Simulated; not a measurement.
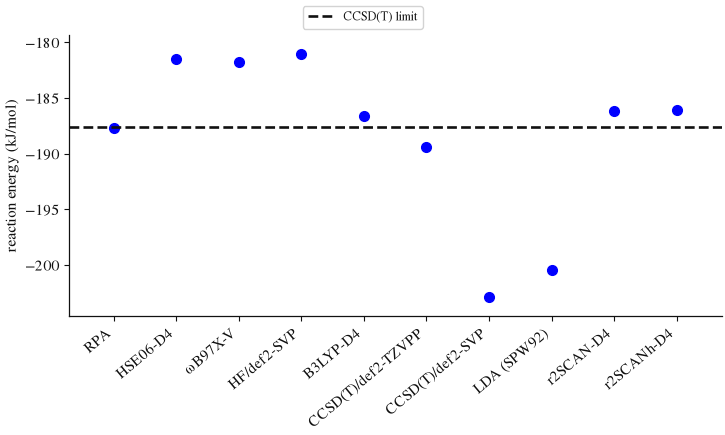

Electronic reaction energy of BSiH₃ClF (B[SiH](F)Cl) + C₂H₇N (CNC) → C₂H₈BN (BN(C)C) + SiH₂ClF (F[SiH2]Cl) (SMILES in brackets) at several levels (functionals in def2-TZVPP unless a basis is named), isolated molecules at PBE0-D4 triple-zeta geometries, minima by their frequencies, no zero-point or thermal terms. The line is frozen-core CCSD(T) at the basis limit (MP2 extrapolated from triple and quadruple zeta, plus CCSD(T) less MP2 in a smaller set). RPA holds a correlation term that converges slowly with the basis, so part of the distance to the limit is basis error. The distance of HF/def2-SVP, CCSD(T)/def2-TZVPP and CCSD(T)/def2-SVP to the limit includes basis error.

What do zero-point energy and temperature add?

Zero-point change 1.4 kJ/mol; at 298.15 K and 1 bar the CCSD(T) limit plus thermal terms gives an enthalpy of reaction of −189.0 and a free energy of −181.7 kJ/mol (harmonic PBE0-D4 modes, ideal gas).

Which level comes closest to the line (CCSD(T) limit), and which misses most?

Closest RPA (−187.7 kJ/mol), against −187.6 kJ/mol; farthest CCSD(T)/def2-SVP (−202.9 kJ/mol).
